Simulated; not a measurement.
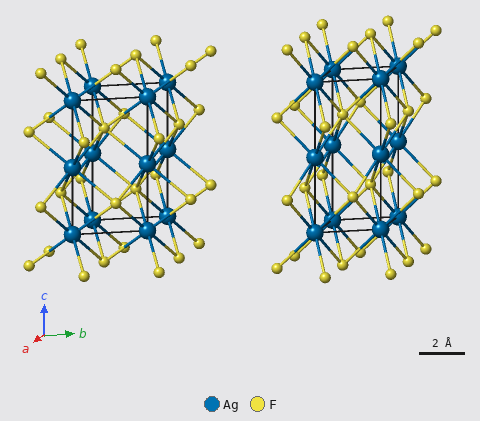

Two geometries of solid AgF (built on the NiAs type), drawn at one scale. One is the start of a relaxation, the other its converged end. Style: ball-and-stick. Shown: the cell of the calculation, slightly off an axis.

All numbers below come from DFT, PBEsol, plane waves, PAW. (plane-wave cutoff 420 eV; k-point mesh 12 × 12 × 4; occupations fermi dirac; smearing width 0.02 eV; no spin polarisation; cell and atoms relaxed; force threshold 0.005 eV/Å)

Question: Which geometry has the lower energy?

Answer: The right one is the relaxed one. The atoms keep their places relative to the cell (all moves are under 0.005 Å). The volume changes by −13.9 %, with a = b 3.474 → 3.039 Å (−12.5 %), c 6.098 → 6.861 Å (+12.5 %). Among the contacts that change: Ag–F 2.519 → 2.454 Å. Among the angles between lasting bonds that change: Ag–F–Ag 74.5° → 88.7°, Ag–F–Ag 87.2° → 76.5°, F–Ag–F 87.2° → 76.5°. The space group stays P6_3/mmc (No. 194). Over 11 accepted moves (15 points after the start) the energy falls by 36.9 meV per atom. All forces vanish by symmetry, so only the cell relaxes. The pressure goes from −4.97 to −0.01 GPa. At 4 points the geometry stayed and the basis and grid were re-selected for the new cell (energy shift of 1.7 meV per atom at most each time).

Timing: the PBEsol relaxation behind this (4 atoms in its input) took 70 s (wall time) on 2 threads of Intel Xeon at 2.5 GHz (Skylake/Cascade Lake), with a peak memory of 0.42 GiB. The command was `dft run input.yaml --threads 2 --pin off --max-ram 2211MiB --backend cpu --events-out ev --progress --plain --runs-dir out`. The host was shared with other jobs. The program was a development build.
